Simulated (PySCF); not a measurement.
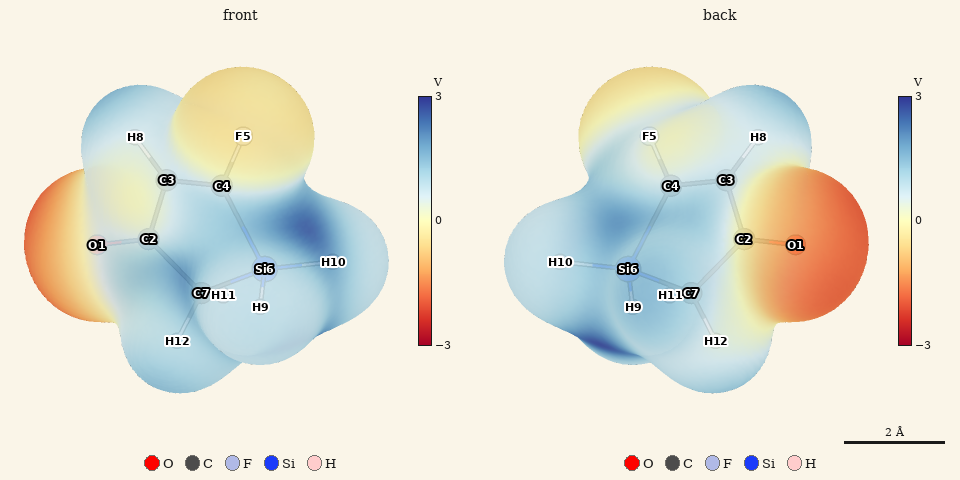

Figure. C4H5FOSi. The electrostatic potential painted on the density surface at 0.004 e/bohr³, seen from the front and from behind; the colour scale runs from red (negative) to blue (positive).

Geometry: GFN2-xTB.

All numbers below come from PBE0/pcSseg-1, SCF density, gas phase, non-relativistic (PySCF 2.14.0).

| atom | x (Å) | y (Å) | z (Å) |
| --- | --- | --- | --- |
| O | -1.0110 | -2.3390 | 0.3552 |
| C | -0.4783 | -1.2618 | 0.2403 |
| C | 0.9771 | -1.0679 | 0.1777 |
| C | 1.3815 | 0.1713 | -0.1087 |
| F | 2.6799 | 0.4837 | -0.2193 |
| Si | -0.0375 | 1.4083 | -0.3519 |
| C | -1.2612 | 0.0417 | 0.1374 |
| H | 1.6286 | -1.9137 | 0.3340 |
| H | -0.1267 | 1.8375 | -1.7458 |
| H | 0.0578 | 2.5269 | 0.5836 |
| H | -1.7111 | 0.2203 | 1.1157 |
| H | -2.0978 | -0.1080 | -0.5442 |

> Which sites attract a positive test charge, and which a negative one?

A positive charge is drawn to the negative regions and a negative charge to the positive ones. The most negative region (about −1.9 V) lies over O1, the most positive (about +2.6 V) over Si6. O1 is a likely acceptor of a hydrogen bond.

Run time: the PBE0/pcSseg-1 NMR shielding run behind this (12 atoms in its input) needed 21 s of wall time on one thread of Arm Neoverse V2, with a peak memory of 0.71 GiB. The host was shared with other jobs.
